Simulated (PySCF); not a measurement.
Al3F3H3P3

Input

```
{"job": {"kind": "nmr", "xc": "PBE0", "basis": {"default": "pcSseg-1", "Al": "pcSseg-2"}}, "charge": 0, "multiplicity": 1}
Al     0.146724     1.099092    -1.235928
F     -0.745651     2.514236    -1.302217
P      2.122122     1.318691    -0.050843
Al     0.908588     0.314116     1.639600
F      1.710203    -0.602139     2.776354
P     -1.413962     0.294457     1.717250
Al    -1.420186    -1.248906    -0.019273
F     -1.610820    -2.847632     0.409429
P     -0.918663    -0.713195    -2.209136
H      2.603789     0.003528    -0.371796
H     -1.470329     1.385816     0.779368
H      0.203653    -1.600824    -2.081830
```

Launched as:

```sh
OMP_NUM_THREADS=1 python probes_run.py task.json out
```

Geometry: PBE0-D3(BJ)/def2-SVP.

Computed with PBE0/pcSseg-1 Al:pcSseg-2, SCF density, gas phase, non-relativistic (PySCF).

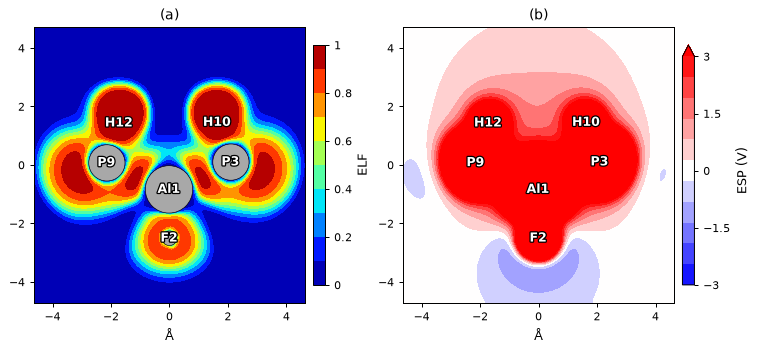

Figure 1. (a) ELF; (b) molecular electrostatic potential on the plane of atoms F2, Al1 and P3. Grey discs cover the atomic cores in the ELF map.

Interpret the plot.

Answer. The plane passes through Al, F, P and H nuclei.
Al–F (1.67 Å): the ELF peaks at about 0.85 in the valence shell of F, 0.5 Å from its nucleus, and is about 0.35 at the midpoint.
Al–P (2.31 Å): the ELF peaks at about 0.95 in the valence shell of P, 1.1 Å from its nucleus, and is about 0.95 at the midpoint.
P–H (1.44 Å): the ELF climbs to about 1 towards the hydrogen, as it does in any bond to H.
The ELF also peaks beside F2, P9 and P3, away from the bonds: lone-pair regions.
In this plane, outside the dense part of the molecule, the potential is most negative (−1.3 V) near F2.

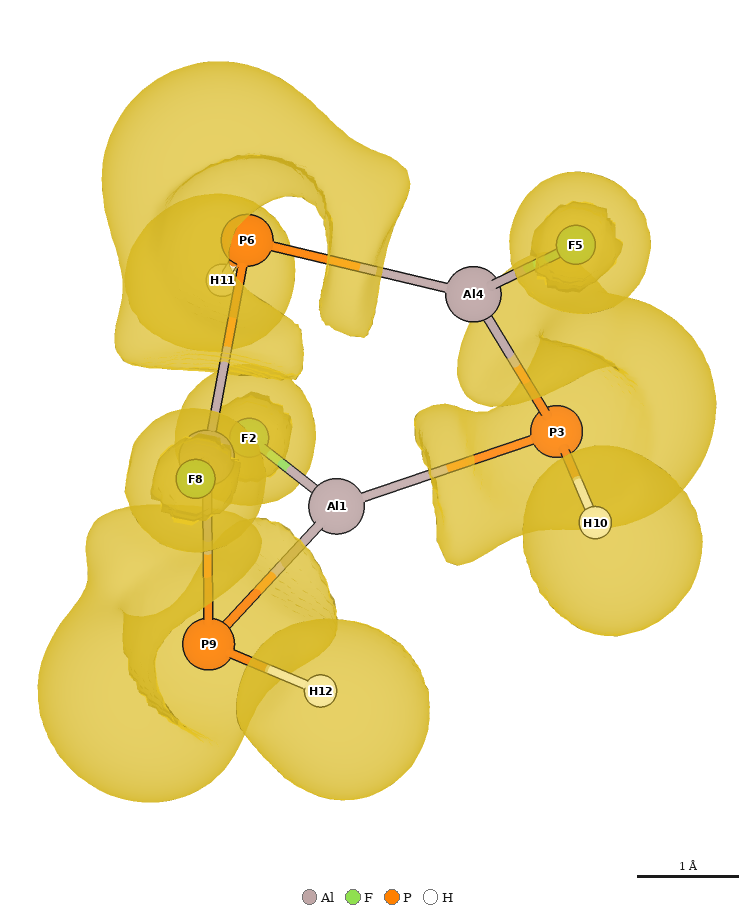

Figure 2. Isosurface of the electron localisation function at 0.8 (yellow), seen at an oblique angle. Core shells and regions of very low density are left out.

What do the ELF domains correspond to?

Answer. The ELF exceeds this value in three regions around hydrogen nuclei, three regions on P in which the atom's valence shell and bonds are merged and three regions wrapped around F (the valence shell of each).

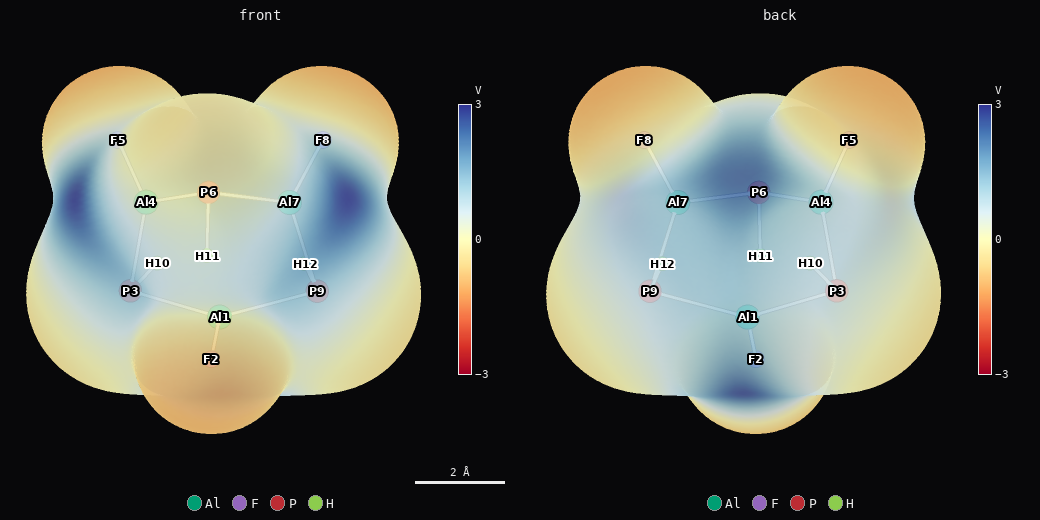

Figure 3. The molecular electrostatic potential painted on the density surface at 0.001 e/bohr³, seen from the front and from behind; red is negative and blue positive.

Describe the electrostatic potential map.

Answer. The most negative region (about −1.0 V, or −23 kcal/mol for a unit charge) lies over F2, F5 and F8, the most positive (about +2.8 V, or +65 kcal/mol for a unit charge) over Al4 and Al7.

The PBE0/pcSseg-1 Al:pcSseg-2 NMR shielding run behind this (12 atoms in its input) needed 2.7 min (wall time) on one thread of AMD EPYC, with a peak memory of 1.3 GiB. The host was shared with other jobs, which can slow a run.
